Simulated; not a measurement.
**C2H7BN (doublet): density, localisation and related maps**

Input file:

```
crystal:
  periodic: [false, false, false]
  atoms:
    - { symbol: C, position_ang: [1.462, -0.4464, 0.0675] }
    - { symbol: B, position_ang: [0.0952, 0.362, -0.0281] }
    - { symbol: C, position_ang: [-1.3046, -0.4007, 0.0062] }
    - { symbol: "N", position_ang: [0.1389, 1.88, -0.1533] }
    - { symbol: H, position_ang: [2.0283, -0.1066, 0.959] }
    - { symbol: H, position_ang: [1.2691, -1.5356, 0.1539] }
    - { symbol: H, position_ang: [2.0658, -0.2563, -0.8437] }
    - { symbol: H, position_ang: [-1.8607, -0.1916, -0.9309] }
    - { symbol: H, position_ang: [-1.8982, -0.0418, 0.8721] }
    - { symbol: H, position_ang: [-1.1526, -1.4957, 0.1003] }
    - { symbol: H, position_ang: [-0.8433, 2.2329, -0.203] }
basis:
  gaussian:
    orbitals: def2-SVP
hamiltonian:
  xc: lda
magnetization:
  spin_polarized: true
  initial_magnetization: 1.0
output:
  orbitals: {}
  forces: true
```

Launched as:

```sh
python c2h7bn_methods.py
```

Not at a stationary point (largest force 1.3 eV/Å).

Theory: SCF LDA, Gaussian basis.

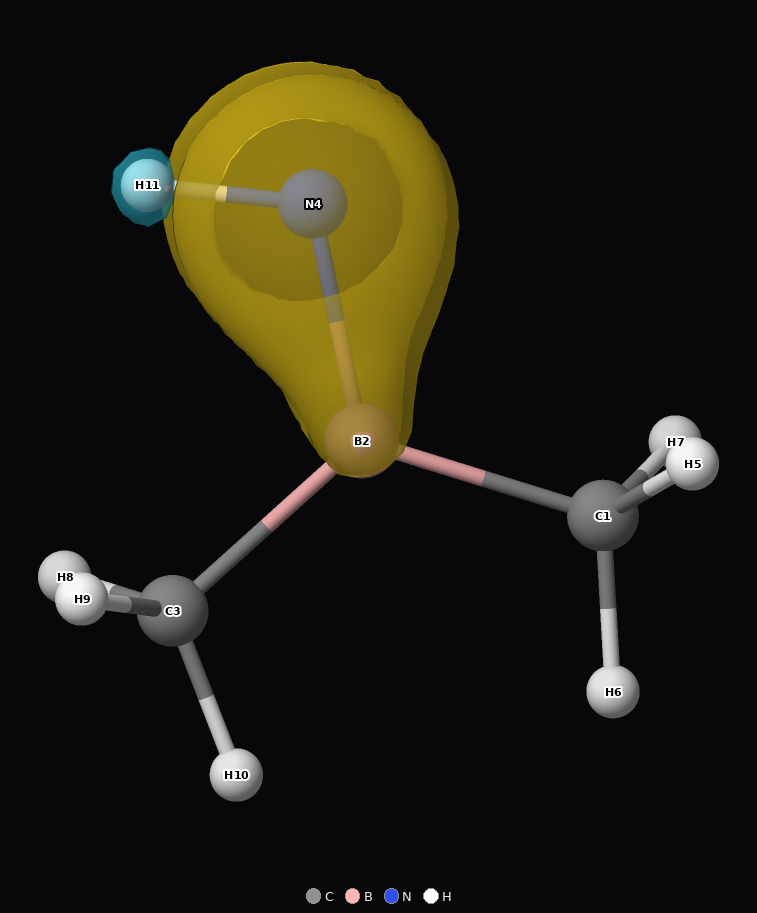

Figure 1. Isosurfaces of the spin density at +0.03 (yellow) and −0.03 e/Å³ (cyan), seen across its widest extent.

### Where is the unpaired spin?

The unpaired spin (1 electron) lies mostly on N4 (about 0.8) and B2 (about 0.1), in electrons by Hirshfeld's partition.

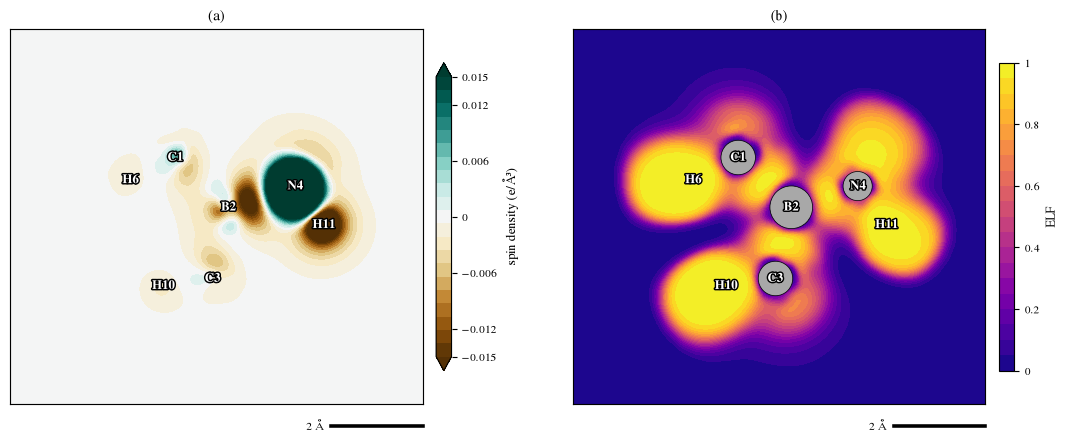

Figure 2. (a) spin density (α minus β); (b) ELF on the plane of atoms C1, B2 and C3. Grey discs cover the atomic cores in the ELF map.

### What do the fields say about this system?

Atoms in the plane: C, B, N and H.
B–N (1.52 Å): the ELF peaks at about 0.95 between the atoms; a shared but strongly polarised pair.
C–B (1.59 Å): the ELF peaks at about 0.95 between the atoms: a shared electron pair.
N–H (1.04 Å): the ELF climbs to about 1 towards the hydrogen, as it does in any bond to H (an ordinary covalent bond to hydrogen).
C–H (1.11 Å): the ELF climbs to about 1 towards the hydrogen; a covalent bond by its length.
The ELF also peaks beside N4, away from the bonds: non-bonding electrons, paired or unpaired.

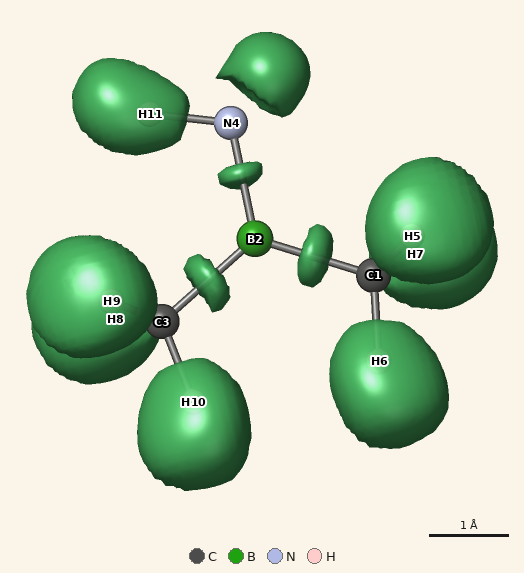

Figure 3. Isosurface of the ELF at 0.9 (green), seen across its widest extent. Core shells and regions of very low density are left out.

### Identify the bonds, lone pairs and shells in this picture.

The surface consists of two regions between bonded B–C atoms (shared pairs), one region between bonded B–N atoms (shared pairs), seven regions around hydrogen nuclei and one lobe on N, pointing away from the bonds (non-bonding electrons).

Run time: the run behind this (11 atoms in its input) took 6.4 s of wall time on one thread of Arm Neoverse V1. The host was shared, so the time is rough. The program was a development build.
